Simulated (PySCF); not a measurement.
# C4H8F2OSi: what the fields show

```xyz
16

C    -2.2494   -0.3545    0.2648
C    -1.1601    0.6318    0.0206
F    -1.6248    1.9085   -0.1105
C     0.1405    0.3899   -0.0648
C     1.1002    1.5179   -0.2983
F     2.1246    1.1312   -1.1427
Si    0.8260   -1.3643    0.1438
O     2.4392   -1.3525    0.2356
H    -2.0923   -0.8739    1.2073
H    -3.2054    0.1622    0.2977
H    -2.2749   -1.0988   -0.5281
H     1.5811    1.8218    0.6395
H     0.6228    2.3840   -0.7662
H     0.4471   -1.9032    1.4444
H     0.3501   -2.1620   -0.9896
H     2.9677   -0.8291   -0.3650
```

Geometry: GFN2-xTB.

Method: PBE0/pcSseg-1, SCF density, gas phase, non-relativistic in PySCF 2.14.0.

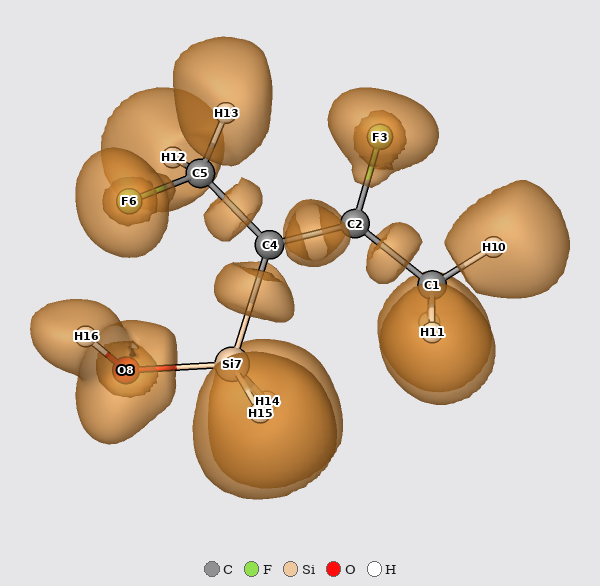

Figure 1. Isosurface of the ELF at 0.75 (orange), seen across its widest extent. Only the valence region is drawn (cores and ρ < 0.01 e/Å³ removed).

> Where are the electrons localised?

At this value the surface marks out three regions between bonded C–C atoms (shared pairs), one region between bonded C–Si atoms (shared pairs), seven regions around hydrogen nuclei, two regions on F in which the atom's valence shell and bonds are merged and one joined region spread over several atoms (H, O), in which their bonds and any lone pairs are merged.


C–C (1.33 Å): the ELF peaks at about 0.95 between the atoms; a short, multiple covalent bond. C–F (1.36 Å): the ELF peaks at about 0.85 between the atoms; a shared but strongly polarised pair.

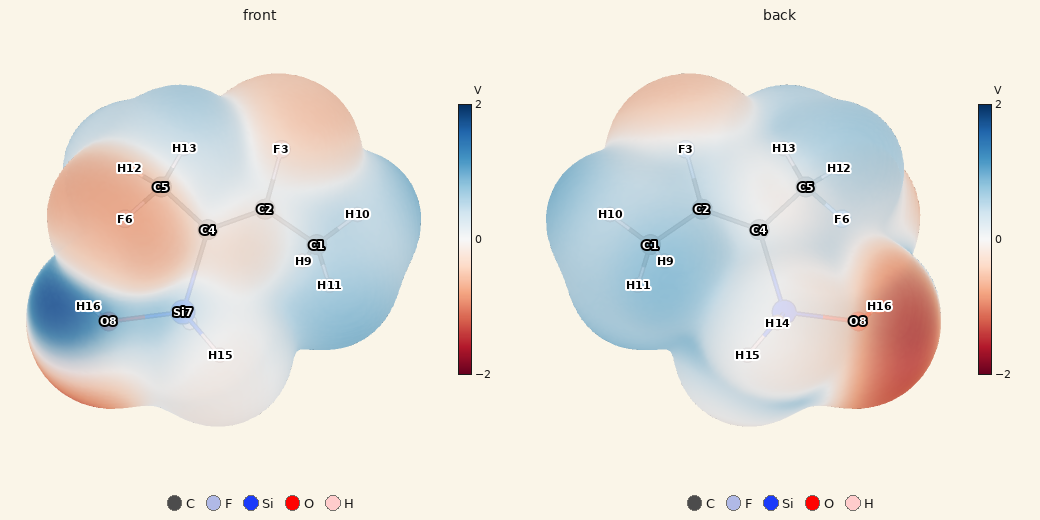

Figure 2. The molecular electrostatic potential painted on the density surface at 0.001 e/bohr³, seen from the front and from behind; the colour scale runs from red (negative) to blue (positive).

> Describe the electrostatic potential map.

The most negative region (about −1.3 V, or −30 kcal/mol for a unit charge) lies over O8, the most positive (about +1.5 V, or +35 kcal/mol for a unit charge) over H16. O8 is a likely acceptor of a hydrogen bond.

> How polar is the molecule by this calculation?

Its dipole moment is 1.60 D.

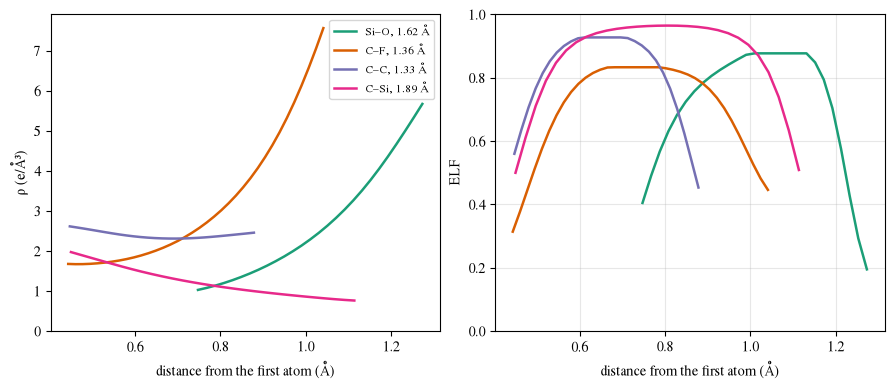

Figure 3. Total electron density and electron localisation function along straight lines between neighbouring atoms. The curves leave out the atomic cores.

> Compare the contacts.

Si–O (1.62 Å): the density is about 1.2 e/Å³ at the midpoint; the ELF peaks at about 0.90 between the atoms; a polar covalent bond.
C–F (1.36 Å): ρ at the midpoint is about 2.2 e/Å³, with its minimum of 1.7 e/Å³ about 0.5 Å from C; the ELF peaks at about 0.85 between the atoms; a shared but strongly polarised pair.
C–C (1.33 Å): ρ is about 2.3 e/Å³ halfway; the ELF peaks at about 0.95 between the atoms (a multiple bond).
C–Si (1.89 Å): ρ is about 0.92 e/Å³ halfway; the ELF peaks at about 0.95 between the atoms; localised, covalent bonding.

Cost: the PBE0/pcSseg-1 NMR shielding run behind this (16 atoms in its input) took 37 s on one thread of Arm Neoverse V1, with a peak memory of 0.83 GiB. The host was shared with other jobs, which can slow a run.
